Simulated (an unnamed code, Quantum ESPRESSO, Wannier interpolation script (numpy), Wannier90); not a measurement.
**2H MoCl2 monolayer: anomalous Hall and Nernst conductivities from Wannier functions**

Wanted: a Wannier model of 2H MoCl2 monolayer with spin–orbit coupling, checked against the run, and its Hall response.

Program: the unnamed code. Level of theory: PBE, plane waves, spinors with spin–orbit coupling; Wannier interpolation. Results are calculated unless marked as measured.

## 1. The starting structure

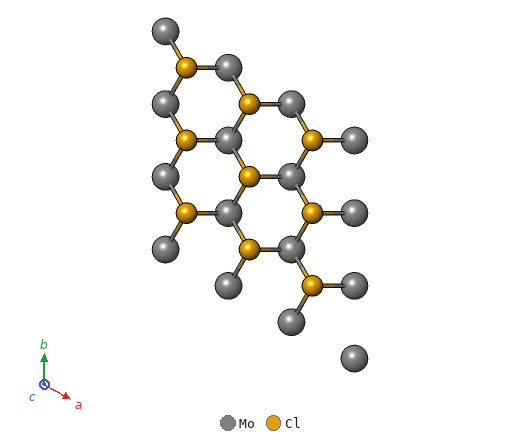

The cell as given, from above (molybdenum grey, chlorine orange). 3×3×1 cells are drawn. Bonds to atoms that aren't drawn are left out. Some periodic images of atoms are drawn too.

The cell holds 3 atoms: 1 Mo and 2 Cl. Its edges and angles: a = 3.261 Å, b = 3.261 Å, c = 16.320 Å, α = 90.0°, β = 90.0°, γ = 120.0°. own sheet built from covalent radii, 13 A of vacuum; start for a relaxation. Vacuum lies along c.

 

## 2. Coarse relaxation

The built sheet is only a guess, so atoms and in-plane cell are relaxed first, cheaply: no spin–orbit coupling and a coarse mesh. The height of the cell is held.

Contents of input.yaml:

```yaml
crystal:
  lattice:
    - [3.26144, 0.0, 0.0]
    - [-1.63072, 2.82449, 0.0]
    - [0.0, 0.0, 16.32]
  atoms:
    - { symbol: Mo, position: [0.0, 0.0, 0.5], spin: 2.0 }
    - { symbol: Cl, position: [0.33333333, 0.66666667, 0.60158297] }
    - { symbol: Cl, position: [0.33333333, 0.66666667, 0.39841703] }
magnetization:
  spin_polarized: true
kpoints:
  mp_grid: { grid: [6, 6, 1] }
scf:
  occupations: { method: fermi_dirac, width: 0.05 }
  max_iter: 100
hamiltonian:
  xc: pbe
relax:
  adjacent_minimum: "off"
  f_tol: 0.05
  max_steps: 40
  cell: { fix: [c, alpha, beta] }
```

Run with:

```sh
$ dft run input.yaml --threads 4 --pin off --max-ram 10240MiB --backend cpu --events-out ev --progress --plain --runs-dir out
```

Numbers of over 12 decimals in the logs are rounded to 6 here.

Output:

```text
Engine: dft, aarch64-unknown-linux-gnu
Pseudopotentials: kind: paw
Pseudopotential: Mo, paw, valence charge 14, recommended cutoff 420 eV (normal), Mo.paw
Pseudopotential: Cl, paw, valence charge 7, recommended cutoff 420 eV (normal), Cl.paw
Functional definition: PBE
  parameter kappa = 0.804
  parameter beta = 0.066725
[...]
cell:  # Å, volume = 140.6519 Å³
    - [3.154623, 0, 0]
    - [-1.577311, 2.731983, 0]
    - [0, 0, 16.32]
  atoms:
    - { symbol: Mo, position: [3.700743442989876e-17, 3.2895496857430816e-17, 0.5] }
    - { symbol: Cl, position: [0.333333, 0.666667, 0.608242] }
    - { symbol: Cl, position: [0.333333, 0.666667, 0.391758] }
[key lines of the parts left out:]
SCF converged after 7 iterations
Magnetization: 0.7938 μB (14.3969 up, 13.6031 down)
Free energy (F): -7115.693077 eV
Fermi energy:    2.132048 eV
P = ⅓ Tr σ = 0.0188 GPa (0.188 kbar)
```

The job ended after 8.3 s (4 threads of Arm Neoverse V1, shared host; peak memory 0.42 GiB).

Step by step:

```tsv
step	energy less that of the first step (eV)	largest force component (eV/Å)	pressure (GPa)	volume (Å³)
1	0.0000	0.6058	0.24	150.34
2	-0.0829	0.1436	-0.27	138.87
3	-0.0864	0.0354	0.03	139.70
4	-0.0860	0.0744	0.06	141.74
5	-0.0872	0.0000	0.02	140.65
6*	-0.0869	0.0001	0.02	140.65
```

Relaxation steps marked * repeat the geometry before them on a plane-wave basis chosen anew for their cell, so energy and pressure can jump there. Relaxation step 4 was tried and not accepted.

Forces are held to the 12 operations that the run works with; a distortion that breaks them can't arise in this run.

```tsv
cell as run	before	after	change
a (Å)	3.261	3.155	-3.3 %
b (Å)	3.261	3.155	-3.3 %
```

The atoms that moved most (Å, along periodic axes as changes of fractional coordinates times the final cell, across vacuum about the mean position):

```tsv
atom	dx	dy	dz	length
Cl2	0.000	0.000	0.109	0.109
Cl3	0.000	0.000	-0.109	0.109
```

The relaxed structure:

```
Mo Cl
1.0
     3.15462    0.00000    0.00000
    -1.57731    2.73198    0.00000
     0.00000    0.00000   16.32000
Mo Cl
1 2
Cartesian
  0.0000 0.0000 8.1600
  0.0000 1.8213 9.9265
  0.0000 1.8213 6.3935
```

## 3. Relaxation

A finer mesh and a tighter force limit carry the relaxation on; a new start also renews the basis for the changed cell.

input.yaml, the sections that differ from step 2:

```yaml
crystal:
  lattice:
    - [3.1546225185, 0.0, 0.0]
    - [-1.5773112592, 2.7319832404, 0.0]
    - [0.0, 0.0, 16.32]
  atoms:
    - { symbol: Mo, position: [0.0, 0.0, 0.5], spin: 2.0 }
    - { symbol: Cl, position: [0.3333333333, 0.6666666667, 0.6082419253] }
    - { symbol: Cl, position: [0.3333333333, 0.6666666667, 0.3917580747] }
kpoints:
  mp_grid: { grid: [9, 9, 1] }
relax:
  adjacent_minimum: "off"
  f_tol: 0.01
  max_steps: 60
  cell: { fix: [c, alpha, beta] }
# magnetization, scf, hamiltonian: as in step 2
```

Output:

```text
[...]
Crystal: 3 atoms, lattice volume = 140.652 Å³
Basis set: ecut = 420 eV, 2731 PW (Γ), exchange–correlation on 48×48×240 points (8 copies of the dense FFT grid, shifted against one another)
Bands: 19, of which v1, the nominal top of the filled ones, is band 14 counted from 1 (13 counted from 0)
Symmetry: 12 space group operations
[...]
--- Relaxed structure (2 steps of the walk, 2 accepted, 1 SCFs on fresh bases) ---
[...]
cell:  # Å, volume = 139.1458 Å³
    - [3.137687, -2.8712625000431278e-11, 0.0]
    - [-1.568843, 2.717317, 0.0]
    - [0.0, 0.0, 16.32]
  atoms:
    - { symbol: Mo, position: [0.0, -2.8783559898885975e-17, 0.5] }
    - { symbol: Cl, position: [0.333333, 0.666667, 0.608893] }
    - { symbol: Cl, position: [0.333333, 0.666667, 0.391107] }
[key lines of the parts left out:]
SCF converged after 5 iterations
Magnetization: 0.5437 μB (14.2719 up, 13.7281 down)
Free energy (F): -7115.716568 eV
Fermi energy:    2.187125 eV
P = ⅓ Tr σ = 0.0070 GPa (0.070 kbar)
```

It took 6.4 s on 4 threads; peak memory 0.44 GiB.

Step by step:

```tsv
step	energy less that of the first step (eV)	largest force component (eV/Å)	pressure (GPa)	volume (Å³)
1	0.0000	0.0200	-0.12	140.65
2	-0.0013	0.0018	0.01	139.15
3*	-0.0013	0.0018	0.01	139.15
```

Relaxation steps marked * repeat the geometry before them on a plane-wave basis chosen anew for their cell, so energy and pressure can jump there.

Forces are held to the 12 operations that the run works with; a distortion that breaks them can't arise in this run.

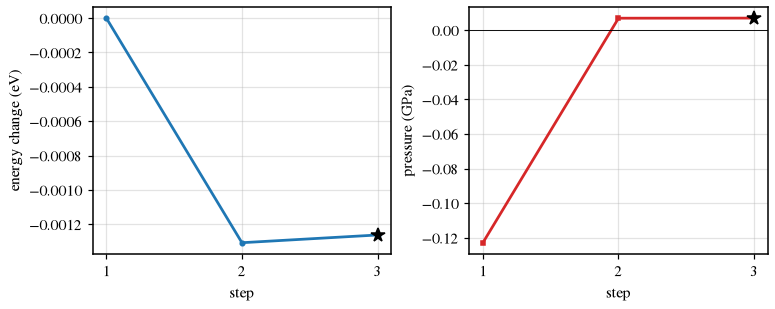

Energy and pressure along the relaxation. Stars mark steps on a basis chosen anew.

```tsv
cell as run	before	after	change
a (Å)	3.155	3.138	-0.5 %
b (Å)	3.155	3.138	-0.5 %
```

The atoms that moved most (Å, along periodic axes as changes of fractional coordinates times the final cell, across vacuum about the mean position):

```tsv
atom	dx	dy	dz	length
Cl3	0.000	0.000	-0.011	0.011
Cl2	0.000	0.000	0.011	0.011
```

Final coordinates:

```xyz
3
Lattice="3.1377 0.0000 0.0000 -1.5688 2.7173 0.0000 0.0000 0.0000 16.3200" Properties=species:S:1:pos:R:3
Mo    0.0000    0.0000    8.1600
Cl    0.0000    1.8115    9.9371
Cl    0.0000    1.8115    6.3829
```

The net moment goes from 0.79 to 0.54 μB between the two meshes, so the state isn't converged in the mesh.

The relaxations use PAW potentials, the runs below norm-conserving ones.

## 4. The state with spin–orbit coupling

Anomalous and spin Hall currents need spin–orbit coupling here, so the states are spinors from the start. The run fixes the density and the energy scale for the windows of the Wannier step. With the coupling on, the direction of the moments lowers the symmetry and decides which components may be finite. A path through the zone is solved too, as a test for the model.

Starting order: parallel moments, majority spin along (0.00, 0.00, 1.00).

Contents of input.yaml:

```yaml
crystal:
  lattice:
    - [3.1376869375, 0.0, 0.0]
    - [-1.5688434687, 2.717316597, 0.0]
    - [0.0, 0.0, 16.32]
  atoms:
    - { symbol: Mo, position: [0.0, 0.0, 0.5], spin: 2.0, spin_axis: [0.0, 0.0, 1.0] }
    - { symbol: Cl, position: [0.3333333333, 0.6666666667, 0.608893038] }
    - { symbol: Cl, position: [0.3333333333, 0.6666666667, 0.391106962] }
kpoints:
  mp_grid: { grid: [8, 8, 1] }
  band_path:
    path:
      - [0.0, 0.0, 0.0]
      - [0.5, 0.0, 0.0]
      - [0.3333333333, 0.3333333333, 0.0]
      - [0.0, 0.0, 0.0]
    npoints: 15
scf:
  occupations: { method: fermi_dirac, width: 0.05 }
  n_extra_bands: 10
  max_iter: 120
hamiltonian:
  xc: pbe
  pseudopotentials: { kind: nc_fr }
magnetization:
  noncollinear: true
  spin_orbit: true
basis:
  ecutwfc: 870.0
output:
  write_bands: true
  eigenvalues: true
checkpoint:
  write: ck
```

Output:

```text
Warning: basis.ecutwfc = 870 eV is below the records' recommended 1088.45545 eV, and the density's cutoff is lower with it unless basis.ecutrho_ratio is high enough to keep the records' density cutoff: compare with a run at a higher cutoff
[...]
Crystal: 3 atoms, lattice volume = 139.146 Å³
Basis set: ecut = 870 eV, 8089 PW (Γ)
Bands: 38, of which v1, the nominal top of the filled ones, is band 28 counted from 1 (27 counted from 0)
Symmetry: 6 space group operations + 6 with time reversal
[...]
k-points: 15 of 64 (time reversal used)
Projection manifold: j_resolved (fully-relativistic pseudo-atomic orbitals)
[...]
Starting moments: Σ|m| = 2 μB on 1 of 3 sites
[...]
SCF iter   1: F=—  HF=-2805.777539 eV  |F-HF|=—  |Δ(HF+E_count)|=         —  Δρ=4.98e-2  dr2=2.64e0  dr2_m=7.90e-1  ethr=3.10e-3  |M|=9.17e-1 ∫|m|=9.37e-1 μB  |m|>n=1.3e-1 m-floor=1.3e-1 τ_xc=0.0e0 mc-row=1.3e-1  β_m=0.30  ⟨swp⟩=15.4  Hψ=4433  notcnv=0  defer=4
[...]
SCF iter   8: F=—  HF=-2805.340026 eV  |F-HF|=—  |Δ(HF+E_count)|=   6.23e-3  Δρ=7.69e-3  dr2=1.19e-5  dr2_m=1.89e-2  ethr=1.44e-7  |M|=6.51e-1 ∫|m|=6.74e-1 μB  |m|>n=2.7e-2 m-floor=5.3e-2 τ_xc=5.1e-3 mc-row=5.3e-2 uncertified=24263  β_m=0.30  ⟨swp⟩=4.0  Hψ=1487  notcnv=0  defer=11
[...]
spin-set hold released at iteration 8 (site moments contracting): the magnetisation degrees of freedom join the quasi-Newton model from the next iteration; the mixer history was flushed
SCF iter   9: F=—  HF=-2805.343882 eV  |F-HF|=—  |Δ(HF+E_count)|=   3.86e-3  Δρ=5.99e-3  dr2=1.49e-5  dr2_m=1.15e-2  ethr=4.26e-8  |M|=6.36e-1 ∫|m|=6.57e-1 μB  |m|>n=2.7e-2 m-floor=2.8e-2 τ_xc=4.7e-3 mc-row=2.8e-2 uncertified=24523  β_m=0.62  ⟨swp⟩=4.3  Hψ=1380  notcnv=0  defer=9
[...]
SCF iter  18: F=-2805.350808 eV  HF=-2805.350808 eV  |F-HF|=1.51e-10  |Δ(HF+E_count)|=   2.18e-9  Δρ=3.87e-7  dr2=2.20e-10  dr2_m=3.46e-11  ethr=4.04e-12  |M|=5.59e-1 ∫|m|=5.69e-1 μB  |m|>n=0.0e0 m-floor=0.0e0 τ_xc=1.9e-3 mc-row=0.0e0  ⟨swp⟩=4.6  Hψ=1626  notcnv=0
SCF 1 converged in 18 iterations: F = -2805.350808 eV  dr2 = 2.20e-10
NSCF: frozen V_eff on 46 k-points
SCF converged after 18 iterations
Magnetization: |M| = 0.5587 μB,  M = (-0.0000, +0.0000, +0.5587) μB
Absolute magnetization: 0.5692 μB (∫|m|)
  site 0: m = (-0.0000, +0.0000, +0.3972) μB, |m| = 0.3972 μB  (R = 1.05 Å)
  site 1: m = (-0.0000, +0.0000, +0.0237) μB, |m| = 0.0237 μB  (R = 1.05 Å)
  site 2: m = (-0.0000, +0.0000, +0.0237) μB, |m| = 0.0237 μB  (R = 1.05 Å)
Free energy (F): -2805.350808 eV
[...]
Internal energy: -2805.321988 eV  (E = F + TS)
E sigma→0 (E₀):  -2805.336398 eV
Entropy (-TS):   -0.028821 eV (-9.607 meV/atom)
Fermi energy:    2.224562 eV
[...]
--- Band table (eV; the first three rows and the last of 15) ---
  k-point 0: bands = [... 24 lower, -0.7170, -0.5241, 1.4879, 1.5772, 1.7097, 1.8148, 2.0758, 2.1918, ... 6 higher]
  k-point 1: bands = [... 24 lower, -0.6301, -0.4263, 1.2906, 1.5195, 1.6340, 1.8819, 2.0966, 2.3445, ... 6 higher]
  k-point 2: bands = [... 24 lower, -0.6623, -0.4404, 1.3754, 1.5992, 2.0671, 2.2818, 2.3752, 2.6424, ... 6 higher]
  k-point 14: bands = [... 24 lower, 0.2329, 0.5563, 2.1684, 2.2765, 2.4877, 2.5560, 2.9909, 3.1141, ... 6 higher]
```

It took 59 s on 4 threads; peak memory 1.4 GiB; 3.9 min of CPU time.

Read from the output:

```yaml
fermi_energy: 2.225 eV
magnetization: 0.5587 μB
```

Spin moment about the atom, smooth weight 0.5 Å wide by atom:

```tsv
atom	x (μB)	y (μB)	z (μB)	size
Mo1	0.000	0.000	0.368	0.368
Cl2	0.000	0.000	0.036	0.036
Cl3	0.000	0.000	0.036	0.036
```

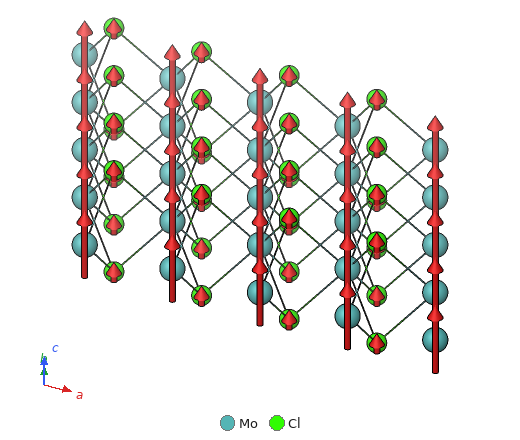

Spin moment about the atom, smooth weight 0.5 Å wide as arrows, the longest 0.368 μB. Each arrow also spans its atom, so small moments look longer than they are. Bonds to atoms that aren't drawn are left out. 4×4×1 cells are drawn. Some periodic images of atoms are drawn too.

The largest moment ends at 0.37 μB, far under the largest typed one.

The cutoff lies under the one recommended for these potentials, to save time; total energies need not be converged at it.

## 5. Topological invariants

The run restarts from the converged density, follows the filled states over planes of the zone, and reads parities where the symmetry of the state allows it.

input.yaml, the sections that differ from step 4:

```yaml
kpoints:
  mp_grid: { grid: [8, 8, 1] }
checkpoint:
  read: ck
output:
  topological_invariants: true
# crystal, scf, hamiltonian, magnetization, basis: as in step 4
```

Output:

```text
[...]
Crystal: 3 atoms, lattice volume = 139.146 Å³
Basis set: ecut = 870 eV, 8089 PW (Γ)
Bands: 38, of which v1, the nominal top of the filled ones, is band 28 counted from 1 (27 counted from 0)
Symmetry: 6 space group operations + 6 with time reversal
[...]
k-points: 15 of 64 (time reversal used)
[...]
smallest direct gap kept (no minimum is searched for): 3.53e-4 eV, known to 9.8e-4 eV, at k = (0.0664, 0.8936, 0.0000) in reciprocal vectors
  plane       C
  k3 = 0      –   in a cell that reaches it, or an image of one, bands 28 and 29 are not found separated: smallest gap kept 3.53e-4 eV, known to 9.8e-4 eV, at k = (0.0664, 0.8936, 0.0000) in reciprocal vectors
[key lines of the parts left out:]
Converged-ψ floor refinement (derivative, response, wavefunction or occupation consumer): ⟨swp⟩=10.7  Hψ=3300  notcnv=0
SCF converged after 3 iterations
Magnetization: |M| = 0.5587 μB,  M = (-0.0000, -0.0000, +0.5587) μB
Free energy (F): -2805.350808 eV
Fermi energy:    2.224496 eV
```

The job ended after 63 s (4 threads; peak memory 3.4 GiB; 4 min of CPU time).

Planes of the zone:

```tsv
normal	place	result
b3	centre	bands touch or are unresolved
```

The lowest 28 bands and the next ones touch, or come too close for this mesh to tell, so no index of the whole zone is read.

## 6. The Wannier set

Hall sums need up to millions of k-points, far too many to solve directly. Wannier functions carry the Hamiltonian from a coarse mesh to any point. States in the frozen window are kept exactly on the mesh, and the wide outer window gives the s and p orbitals states to project on.

Trial orbitals: Mo 5s, Mo 4d, Cl 3s and Cl 3p (28 spinor functions). The windows are counted from the Fermi energy of the run before: outer to 10.5 eV above it, frozen to 2.2 eV.

input.yaml, the sections that differ from step 5:

```yaml
checkpoint:
  read: ck
  post_process_only: true
output:
  wannier:
    kmesh: [5, 5, 1]
    projections:
      - { species: Mo, l: s, shell: 5 }
      - { species: Mo, l: d, shell: 4 }
      - { species: Cl, l: s, shell: 3 }
      - { species: Cl, l: p, shell: 3 }
    seedname: w
    disentanglement:
      window: [-16.38, 12.69]
      frozen_window: [-16.38, 4.45]
      conv_tol: 1.0e-07
      mix: 0.5
    minimise: true
    conv_tol: 1.0e-05
    max_iter: 1500
    write_tb: true
    ahc: { kmesh: [20, 20, 1], sigma_tolerance_s_per_cm: 10.0 }
# crystal, kpoints, scf, hamiltonian, magnetization, basis: as in step 5
```

Output:

```text
[...]
Crystal: 3 atoms, lattice volume = 139.146 Å³
Basis set: ecut = 870 eV, 8089 PW (Γ)
Bands: 38, of which v1, the nominal top of the filled ones, is band 28 counted from 1 (27 counted from 0)
Symmetry: 6 space group operations + 6 with time reversal
[...]
k-points: 15 of 64 (time reversal used)
Projection manifold: j_resolved (fully-relativistic pseudo-atomic orbitals)
[...]
SCF 1: post-processed at a frozen density
[...]
WARN: eigensolver did not converge (k=0): 4 band(s) unlocked after 20 sweeps at ethr=1.94e-12 eV (storage-precision floor; scheduled 1.00e-12 eV) (lowest unlocked band 34, counted from 0; max residual 7.96e-2 eV among the unlocked bands, 7.96e-2 eV over every band; other slots of this pass that fall short are told together in one closing line; warning suppressed until the next SCF loop or pass starts)
WARN: eigensolver did not converge in 9 slots of this pass, the one above among them; of largest residual over every band (k=3): 4 band(s) unlocked (lowest unlocked band 34, counted from 0; max residual 1.87e-1 eV among the unlocked bands, 1.87e-1 eV over every band); of lowest unlocked band (k=0): band 34
the Wannier pass solved 9 of the 25 points of its mesh, and has the states at the others by symmetry: states obtained by the crystal's operations at points that were solved too leave a residual of 4.36e-13 eV (read by the count's bands and the next), within 1.11e-5 eV
[...]
post-processed at a frozen density (a non-self-consistent diagonalisation pass)
Frozen density: held to its close (this run's Kohn–Sham map moves it by 0.975 times the closing residual that it is held to, a close tighter than 2.5e-8 e/Å³ being held as that figure; up to 4 times is held)
Magnetization: |M| = 0.5587 μB,  M = (-0.0000, -0.0000, +0.5587) μB
Absolute magnetization: 0.5692 μB (∫|m|)
  site 0: m = (-0.0000, +0.0000, +0.3972) μB, |m| = 0.3972 μB  (R = 1.05 Å)
  site 1: m = (-0.0000, -0.0000, +0.0237) μB, |m| = 0.0237 μB  (R = 1.05 Å)
  site 2: m = (-0.0000, +0.0000, +0.0237) μB, |m| = 0.0237 μB  (R = 1.05 Å)
Free energy (F): -2805.350808 eV
[...]
Internal energy: -2805.321988 eV  (E = F + TS)
E sigma→0 (E₀):  -2805.336398 eV
Entropy (-TS):   -0.028821 eV (-9.607 meV/atom)
Fermi energy:    2.224562 eV
[...]
--- Band table (eV; the first three rows and the last of 15) ---
  k-point 0: bands = [... 24 lower, -0.7170, -0.5241, 1.4879, 1.5772, 1.7097, 1.8148, 2.0758, 2.1918, ... 6 higher]
  k-point 1: bands = [... 24 lower, -0.6301, -0.4263, 1.2906, 1.5195, 1.6340, 1.8819, 2.0966, 2.3445, ... 6 higher]
  k-point 2: bands = [... 24 lower, -0.6623, -0.4404, 1.3754, 1.5992, 2.0671, 2.2818, 2.3752, 2.6424, ... 6 higher]
  k-point 14: bands = [... 24 lower, 0.2329, 0.5563, 2.1684, 2.2765, 2.4877, 2.5560, 2.9909, 3.1141, ... 6 higher]
Wannier search: line search 1 of at most 1500: gauge-dependent spread (as the search counts it) 23.3244589 Å², largest recent change 8.8e0 Å² and fall left 4.7e-1 Å² against conv_tol 1.0e-5 Å², 0 stops escaped
[...]
WARN: <dir> 300 periodic images of 300 elements of H(R) lie 4.88e-4 to 1.95e-3 Å beyond their element's nearest image, near the 9.77e-4 Å window within which an element is shared among its images; whether they share it moves the interpolated H(k) by 2.3e-2 eV (Frobenius norm, root mean square over the Brillouin zone); at the model's own mesh points H(k) does not change
```

It took 54 s on 4 threads; peak memory 1.2 GiB; 3.5 min of CPU time.

Numbers from this step:

- gauge-invariant spread: 27.19 Å²
- total spread: 31.93 Å²
- line searches of the spread: 119
- subspace iterations: 66

w.ahc.toml

```text
mesh = [20, 20, 1]
sigma_tolerance_s_per_cm = 10.0
# the errors of sigma are of its sum over the zone: they say nothing of the Wannier model that is summed
dis_n_iter = 66
dis_converged = true
minimise_n_iter = 119
minimise_converged = true
minimise_end = "settled"
b_vectors_match_mmn = true
fermi_source = "both-meshes"

[[fermi]]
fermi_ev = 2.2299
sigma_source = "wannier-interpolation"
sigma_s_per_cm = [0.0010, 0.0059, -8.7008]

[fermi.scan]
fermi_ev = 2.2299
bz_sum = "stratified"
sigma_s_per_cm = [0.0010, 0.0059, -8.7008]
sigma_error_s_per_cm = [0.0073, 0.0095, 3.1452]
stratified_sigma_s_per_cm = [0.0010, 0.0059, -8.7008]
stratified_standard_error_s_per_cm = [0.0073, 0.0095, 3.1452]
near_crossing_error_s_per_cm = 6.6944
filled_states_min_max = [18, 24]
cells_refined = 0

[fermi.scan.terms_ang2]
omega_bar = [-0.0000, 0.0000, 0.0106]
d_a = [0.0000, -0.0000, -0.0212]
d_d = [0.0000, 0.0000, 0.0603]
```

The run warns that some states missed the solver's threshold; the test on the path below shows whether that reached the model.

(Continued in part 2 of 2.)

[Logs and program files are shortened in this print: banners, set-up blocks, solver, clock and traceback lines can be left out without a mark of their own.]

[Logs are printed without paths, hosts, clocks, repeated set-up lines and the standing remarks that a program may print on its own settings, such as how far it seeks lower states.]

[Hosts, paths, dates, database ids (printed as entryN), source tags and the programs' standing remarks are cut or masked in the printed files.]

[Where a cell is said to come from a database of computed structures, the database is the Materials Project.]

[Lattice constants of own cells that a recipe calls measured were typed without a cited source.]

[This study's Quantum ESPRESSO runs used version 7.5.]
